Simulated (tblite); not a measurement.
Frequency calculation, with input and output: CHF3Si (charge +1)

- system: CHF3Si, charge +1, multiplicity 2, SMILES F[Si](F)C=[F+]
- method: GFN2-xTB harmonic vibrations, gas phase (tblite 0.8.0)

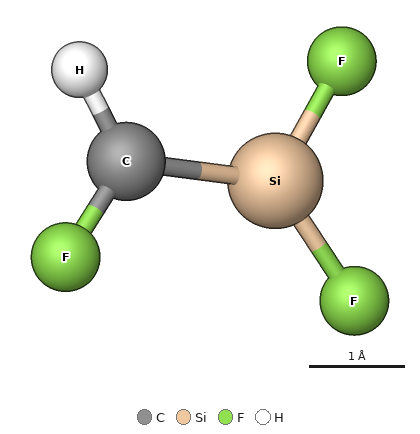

**Figure 1.** The input geometry (ball-and-stick view, seen at a tilt). Bond lengths as drawn: C–F 1.30 Å, C–H 1.10 Å, C–Si 1.83 Å and F–Si 1.55 Å.

**Results in brief**

- outcome: converged
- total energy: −492.6232 eV
- zero-point energy: 14.0810 kcal/mol
- hardware: 1 CPU thread, shared host
- peak memory: 0.49 GiB

**The input**
```
{"job": {"kind": "ir", "xc": "GFN2-xTB", "basis": "xTB"}, "charge": 1, "multiplicity": 2}
C      0.202304    -0.308041    -0.777964
Si    -1.023464     0.402760     0.377871
F      0.122643    -0.135485    -2.061180
F     -2.286326     1.266230     0.129586
F     -0.852652     0.150825     1.899283
H      1.064142    -0.910823    -0.466342
```

The first line tells a small driver script what to run in tblite; the rest is the geometry in Å.

Launched with:
```bash
OMP_NUM_THREADS=1 python <driver script> task.json out
```

**What the program printed**
```
mode    cm-1     km/mol
  1      98.2     14.97
  2     118.0     30.56
  3     201.9     42.23
  4     256.6     40.26
  5     369.5     32.06
  6     546.4     30.73
  7     740.4      1.12
  8    1026.1    198.75
  9    1088.7    199.86
 10    1156.1    101.07
 11    1349.7     28.49
 12    2898.3    108.72
ZPE 58.915  H(298)-E 77.211  G(298)-E -22.223 kJ/mol  S 333.51 J/(mol K)
```

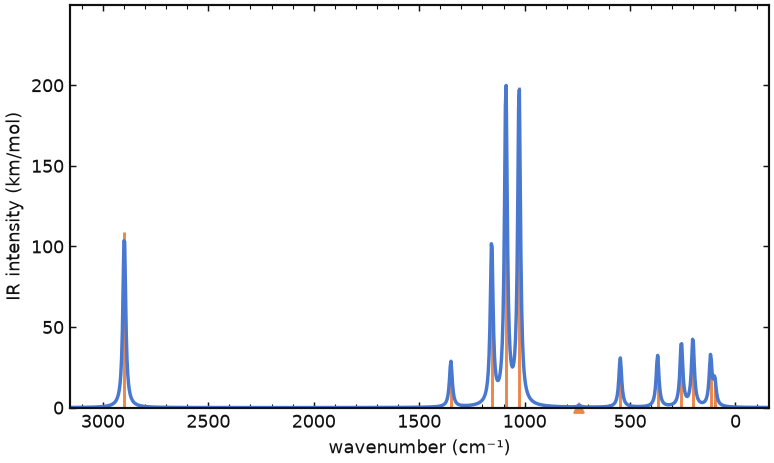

**Figure 2.** Harmonic infrared spectrum, unscaled: sticks (degenerate modes added up, dark ones marked on the axis) with a Lorentzian envelope of 16 cm⁻¹ full width, scaled to the tallest stick. 12 modes from 98 to 2898 cm⁻¹, none imaginary. The strongest line is at 1089 cm⁻¹ (200 km/mol). All modes, in cm⁻¹ (km/mol): 98 (15.0), 118 (31), 202 (42), 257 (40), 370 (32), 546 (31), 740 (1.1), 1026 (199), 1089 (200), 1156 (101), 1350 (28), 2898 (109).

Cost: the GFN2-xTB harmonic vibrations run behind this (6 atoms in its input) took 0.2 s of wall time on one thread of Arm Neoverse N1. The machine was shared with other jobs.
